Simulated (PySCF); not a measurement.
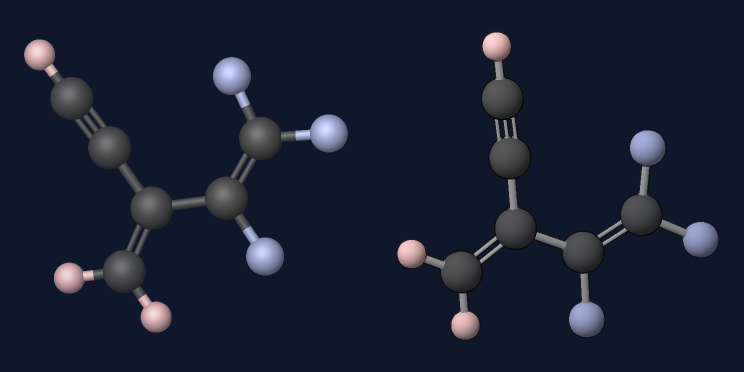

The same structure drawn twice, from different directions. Colours: carbon dark grey, fluorine light blue, hydrogen pink.

The geometry was computed by an optimisation with GFN2-xTB. No frequency run is at hand to confirm it as a minimum.

What does the picture show?

The molecule is C₆H₃F₃. SMILES: `C#CC(=C)C(F)=C(F)F`. It has no ring. Among its groups: alkene, alkyne, C–F bond. This geometry has Cs symmetry. All atoms lie on one plane. Coordination: 2 C linear; 4 C trigonal planar.

The parts below concern this one geometry. Atoms keep their numbers from picture to picture.

### Geometry

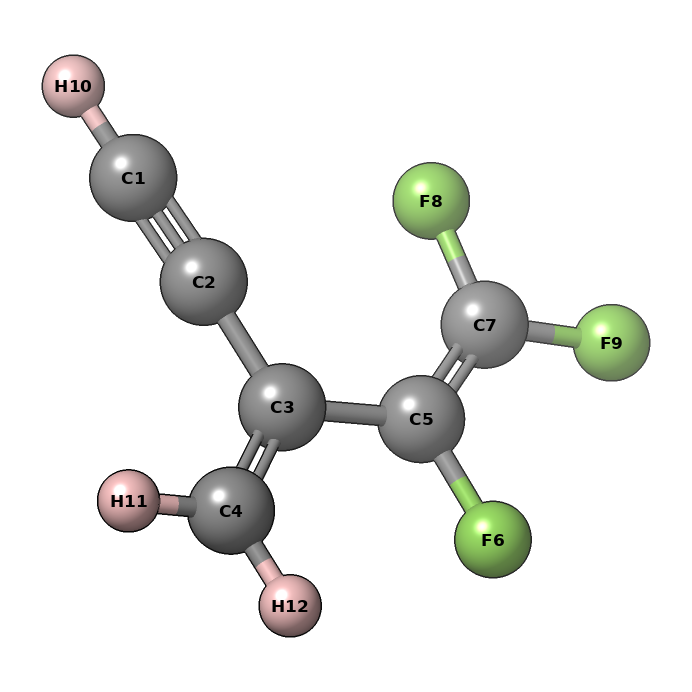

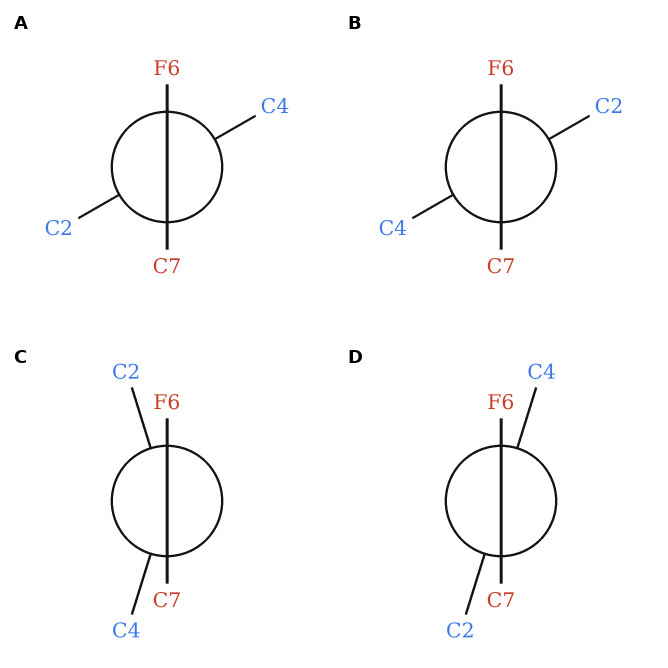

Distant atoms are faded towards the background colour. Bonds that would overlap in a projection are set slightly apart. No frequency run is at hand to confirm it as a minimum.

Which Newman projection shows the view along C5–C3, with C5 in front?

D. The torsion angle F6–C5–C3–C4 is 0°, synperiplanar (eclipsed).

### Dipole moment

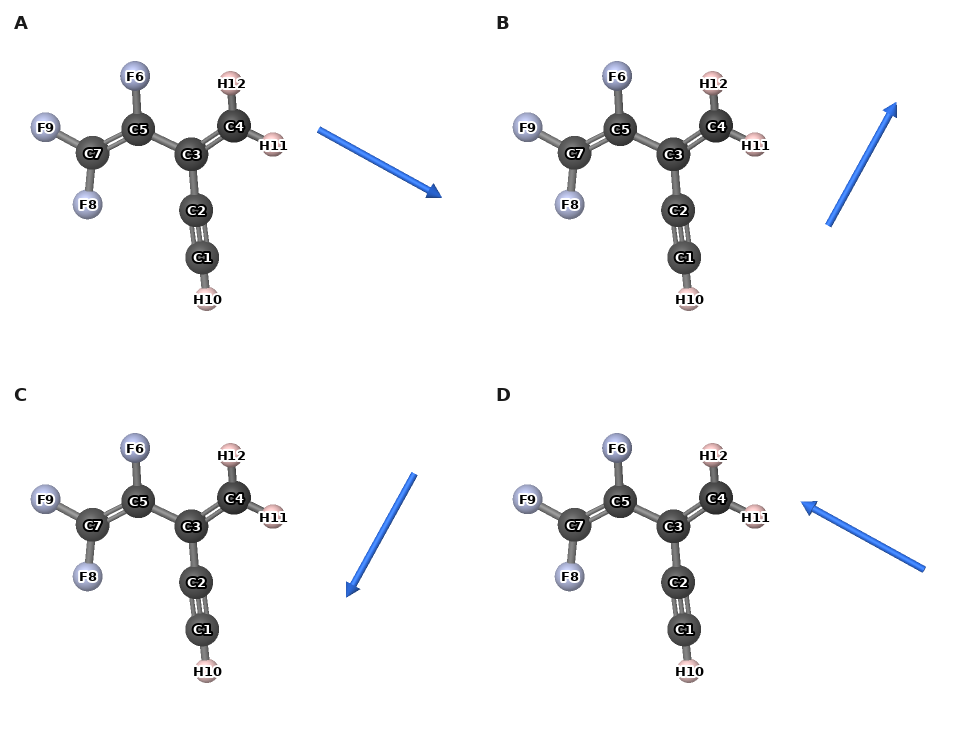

The same molecule four times, each with an arrow. No frequency run is at hand to confirm it as a minimum. Level of theory: PBE0/def2-SVPD, gas phase (PySCF 2.14.0).

Which arrow points along the dipole moment, from the negative to the positive end?

A. The dipole moment is 1.61 D; it points from the side of F9 to the side of H10 (the outermost atoms at the two ends).

### NMR shielding

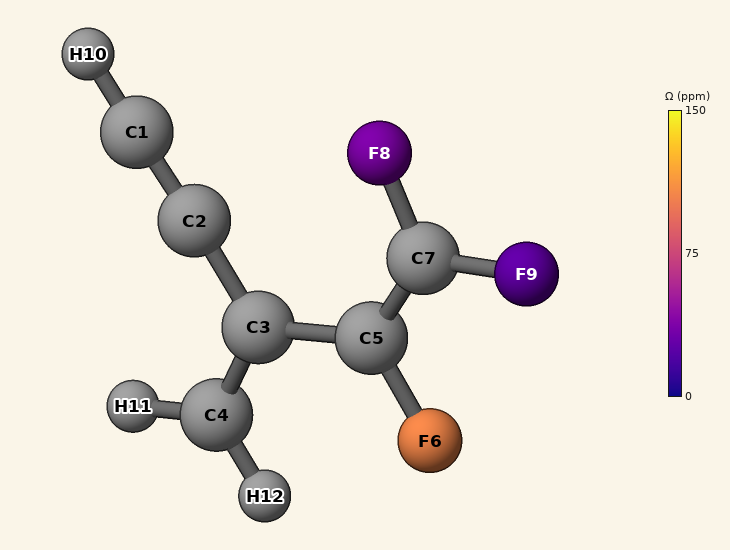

The F atoms are coloured by the span of their shielding tensor. No frequency run is at hand to confirm it as a minimum. Level of theory: GIAO PBE0/pcSseg-1 NMR shielding, non-relativistic, gas phase (PySCF 2.14.0). Principal shieldings σ11 ≤ σ22 ≤ σ33, span Ω = σ33 − σ11, skew κ = 3(σiso − σ22)/Ω.

Which F atom has the most anisotropic shielding?

F6, with a span of 106 ppm.

Give the shielding tensors of the F atoms.

| atom | σ11 | σ22 | σ33 | σiso | Ω | κ |
| --- | --- | --- | --- | --- | --- | --- |
| F6 | 308.3 | 378.9 | 414.5 | 367.2 | 106.2 | −0.33 |
| F8 | 253.1 | 278.4 | 290.9 | 274.1 | 37.9 | −0.34 |
| F9 | 251.9 | 271.0 | 279.2 | 267.3 | 27.3 | −0.40 |

Shieldings and span in ppm.

### Bond orders

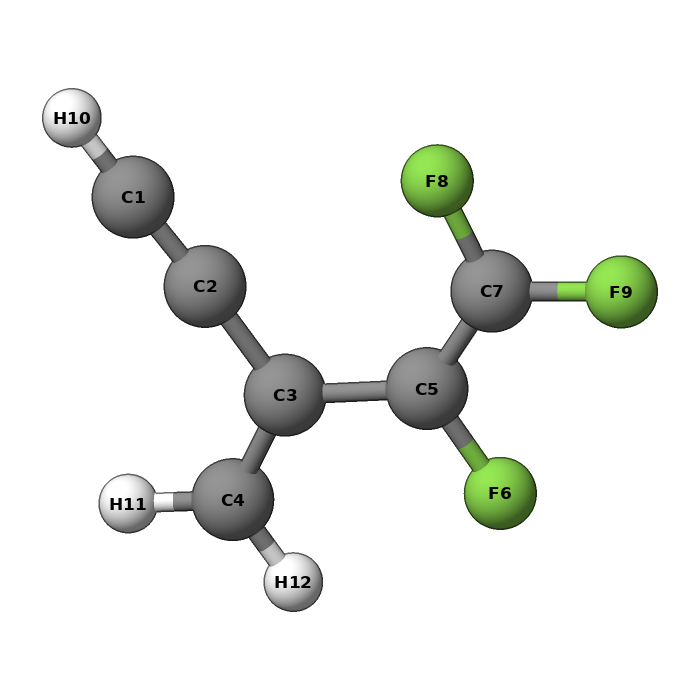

Every bond is drawn as one stick. No frequency run is at hand to confirm it as a minimum. Level of theory: PBE0/pcSseg-1 (PySCF 2.14.0).

Which bond has the highest Mayer bond order?

C1–C2, 2.35, at a length of 1.200 Å.

List the Mayer bond orders of C1–C2, C1–H10, C2–C3, C3–C4, C3–C5, C4–H11, C4–H12, C5–F6, C5–C7, C7–F8, C7–F9.

```
  bond  Mayer order  length (Å)
 C1–C2         2.35       1.200
C1–H10         1.15       1.049
 C2–C3         0.95       1.419
 C3–C4         1.91       1.339
 C3–C5         1.03       1.460
C4–H11         0.95       1.075
C4–H12         0.92       1.076
 C5–F6         0.94       1.349
 C5–C7         1.70       1.336
 C7–F8         1.03       1.324
 C7–F9         1.00       1.326
```

### Charges

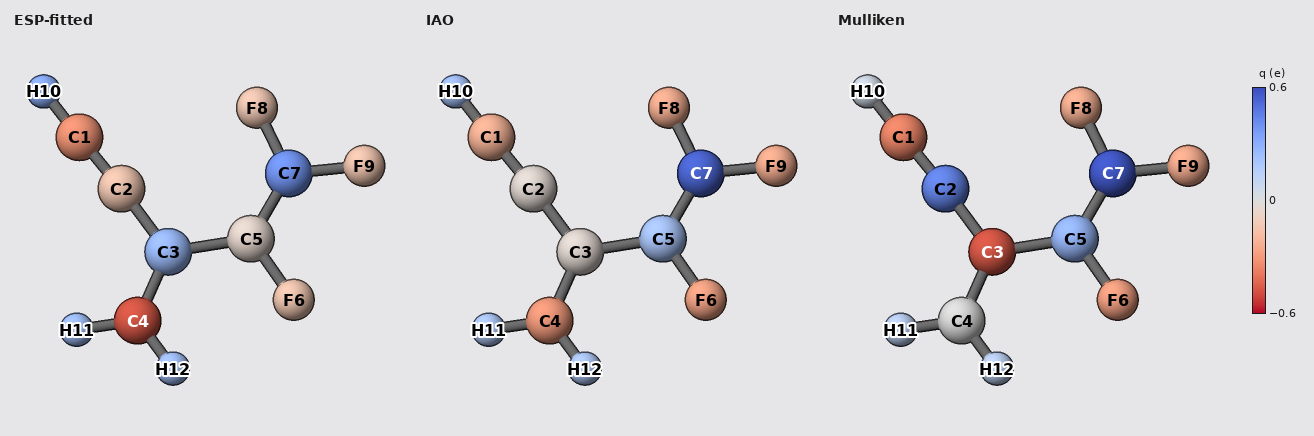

Atomic charges of one calculation by 3 schemes, on one colour scale. No frequency run is at hand to confirm it as a minimum. Computed with PBE0/pcSseg-1 (PySCF 2.14.0).

Which scheme gives the most polar picture (largest mean size of the charges)?

The Mulliken charges are the largest in size here, and the IAO charges the smallest.

On which atom do the schemes disagree most?

On C3 (from −0.46 to 0.24 e).

List the charges (e), one line for each set of equivalent atoms.

| atom | ESP-fitted | IAO | Mulliken |
| --- | --- | --- | --- |
| C1 | −0.31 | −0.21 | −0.35 |
| C2 | −0.13 | −0.03 | 0.43 |
| C3 | 0.24 | −0.03 | −0.46 |
| C4 | −0.46 | −0.29 | 0.00 |
| C5 | −0.05 | 0.19 | 0.25 |
| F6 | −0.13 | −0.26 | −0.27 |
| C7 | 0.38 | 0.52 | 0.56 |
| F8 | −0.12 | −0.22 | −0.22 |
| F9 | −0.14 | −0.23 | −0.23 |
| H10 | 0.29 | 0.21 | 0.05 |
| H11 | 0.22 | 0.17 | 0.13 |
| H12 | 0.21 | 0.17 | 0.12 |

Mulliken values depend strongly on the basis set and can even reverse the polarity of a bond.

Wall times with 12 atoms in the input: PBE0/pcSseg-1 NMR shielding, 29 s; TDDFT PBE0/def2-SVPD, 51 s. They ran on one thread of Intel Xeon Platinum 8259CL. The times give a sense of scale, and aren't a controlled comparison. The hosts were shared with other jobs.
